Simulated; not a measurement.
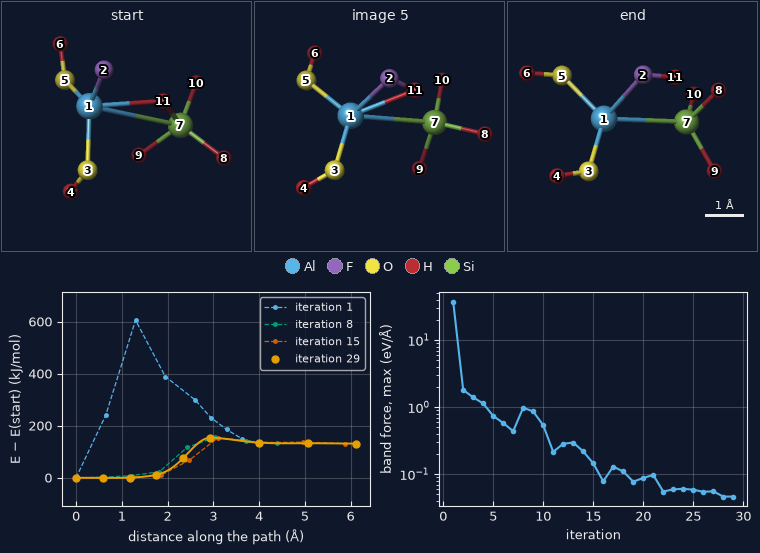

NEB run on AlSiH6O2F. Images are numbered from 0 (start) to 8 (end). The plot follows the band through its iterations. A ball-and-stick model, seen at a tilt.

These are results of RKS revPBE-D4/def2-SVP, not measurements. Set-up: 7 movable images; climbing image; force threshold 0.05 eV/Å; iteration limit 60; starting path through a guess of the saddle point.

### Judge this run.

The result is final at these settings. The band converged in 29 iterations. The largest component of the band force went from 38 to 0.046 eV/Å. The climbing image converged on the top of the path. Its vibrational analysis gives one imaginary mode (433i cm⁻¹), as a transition state must have. The first iteration put the highest image at 605.8 kJ/mol. The highest point, image 5, lies 153.5 kJ/mol above the start and 22.2 kJ/mol above the end; the end is at +131.3 kJ/mol relative to the start. Image 1 lies below both ends, at −0.4 kJ/mol, which points to an intermediate minimum that so few images don't resolve.

The run took 88 s on 4 threads of AMD EPYC 9R45 96-Core Processor (Zen 5) (shared host), peak memory 0.17 GiB.
